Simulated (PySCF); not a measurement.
**One shape, several levels: CH4N (SMILES [CH2]N)**

We compute a comparison of 3 runs (U-r2SCAN/STO-3G, UB3LYP/STO-3G, USVWN5/STO-3G) of CH4N. The job is set up through a Python script.

The calculation is run with PySCF 2.14.0.

4 further runs of the same task are left out: 4 set aside as unsound or not needed.

## Step 1: The structure to begin with

CH4N: 6 atoms, total charge 0, spin state doublet. As SMILES, `[CH2]N`. The C1–H4 distance was set to 3.029 Å, away from the relaxed value. At this shape a bond of the SMILES string is far longer than usual.

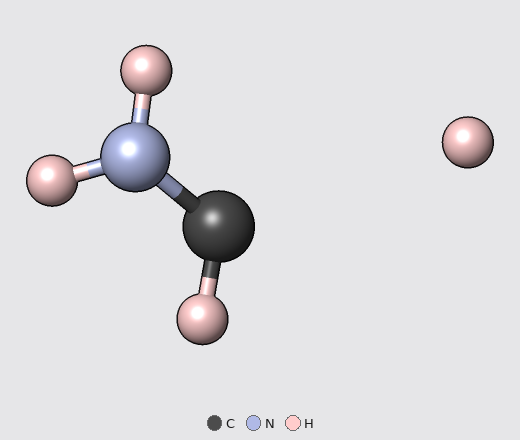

The structure, seen from a chosen angle (carbon dark grey, nitrogen light blue, hydrogen pink).

## Step 2: The energy at U-r2SCAN/STO-3G (run 1)

File run.py:

```python
from pyscf import gto, dft

mol = gto.M(
    atom='''
C   -1.391058   0.943270   0.395348
N   -0.702758   2.059070   0.844848
H   -2.356658   0.751670   0.843348
H    0.275200  -1.412900  -0.523600
H    0.129242   2.293270   0.326348
H   -1.267658   2.874970   1.021148
''',
    charge=0,
    verbose=3,
    spin=1,
    max_memory=1860,
    basis='sto-3g',
)

mf = dft.UKS(mol, xc='r2scan')
mf.grids.level = 5
mf.conv_tol = 1e-10
mf.kernel()
if not mf.converged:
    mf = mf.newton().run(mf.mo_coeff, mf.mo_occ)

energy = mf.e_tot
print('Final energy', energy)
```

On the command line:

```sh
$ OMP_NUM_THREADS=1 python run.py
```

Output:

```text
WARN: HOMO -0.139304891244535 >= LUMO -0.139304891244534

converged SCF energy = -93.7171781806097  <S^2> = 0.7506449  2S+1 = 2.0006448
Final energy -93.71717818060975
```

Wall time 8.1 s (1 thread of AMD EPYC 7R43 (Zen 3), shared host); peak memory 0.19 GiB.

## Step 3: The energy at UB3LYP/STO-3G (run 2)

File input.py:

```python
from pyscf import gto, dft

molecule = gto.M(
    atom='''
C     -1.391058     0.943270     0.395348
N     -0.702758     2.059070     0.844848
H     -2.356658     0.751670     0.843348
H      0.275200    -1.412900    -0.523600
H      0.129242     2.293270     0.326348
H     -1.267658     2.874970     1.021148
''',
    spin=1,
    charge=0,
    max_memory=1860,
    basis='sto-3g',
    verbose=4,
)

mf = dft.UKS(molecule, xc='b3lyp')
mf.grids.level = 5
mf.conv_tol = 1e-10
mf.kernel()
if not mf.converged:
    mf = mf.newton().run(mf.mo_coeff, mf.mo_occ)

e_tot = mf.e_tot
print('E(%s) = %.9f' % ('B3LYP', e_tot))
```

On the command line:

```sh
$ OMP_NUM_THREADS=1 python input.py
```

Output:

```text
PySCF version 2.14.0

[... 108 lines left out ...]
converged SCF energy = -93.7657886831288  <S^2> = 0.7513517  2S+1 = 2.0013512
E(B3LYP) = -93.765788683
```

It took 6 s on 1 thread of AMD EPYC 7R43 (Zen 3), shared host; peak memory 0.17 GiB.

## Step 4: The energy at USVWN5/STO-3G (run 3)

File geometry.xyz:

```xyz
6

C     -1.391058     0.943270     0.395348
N     -0.702758     2.059070     0.844848
H     -2.356658     0.751670     0.843348
H      0.275200    -1.412900    -0.523600
H      0.129242     2.293270     0.326348
H     -1.267658     2.874970     1.021148
```

File input.py:

```python
from pyscf import gto, dft

mol = gto.M(
    atom='geometry.xyz',
    verbose=3,
    basis='sto-3g',
    max_memory=1860,
    spin=1,
)

mf = dft.UKS(mol, xc='svwn')
mf.conv_tol = 1e-10
mf.grids.level = 5
mf.kernel()
if not mf.converged:
    mf = mf.newton().run(mf.mo_coeff, mf.mo_occ)

e_final = mf.e_tot
print('Final energy', e_final)
```

On the command line:

```sh
$ OMP_NUM_THREADS=1 python input.py
```

Output:

```text
converged SCF energy = -92.888418788496  <S^2> = 0.76027705  2S+1 = 2.0102508
Final energy -92.88841878849595
```

Wall time 3.9 s (1 thread of AMD EPYC 7R43 (Zen 3), shared host); peak memory 0.12 GiB.

## Step 5: The series

```csv
run,level,energy (Eh),dipole moment (D),HOMO energy (eV),LUMO energy (eV),wall time
1,U-r2SCAN/STO-3G,-93.717178,3.00,-0.92,1.31,8.1 s
2,UB3LYP/STO-3G,-93.765789,2.89,-1.98,2.11,6 s
3,USVWN5/STO-3G,-92.888419,3.32,-0.23,0.93,3.9 s
```

## Step 6: Results

```
                                 quantity         value
                      run 3: total energy  -92.88842 Eh
                     run 3: dipole moment        3.32 D
run 3: HOMO energy (highest over α and β)      -0.23 eV
 run 3: LUMO energy (lowest over α and β)       0.93 eV
                              run 3: ⟨S²⟩         0.760
```

The dipole moment (its size) runs from 2.89 D (UB3LYP/STO-3G) to 3.32 D (USVWN5/STO-3G). Totals of different functionals can't be ranked against each other. In runs 1, 2, 3 the basis is minimal, so the values are rough. All runs together took 18 s, the longest 8.1 s.
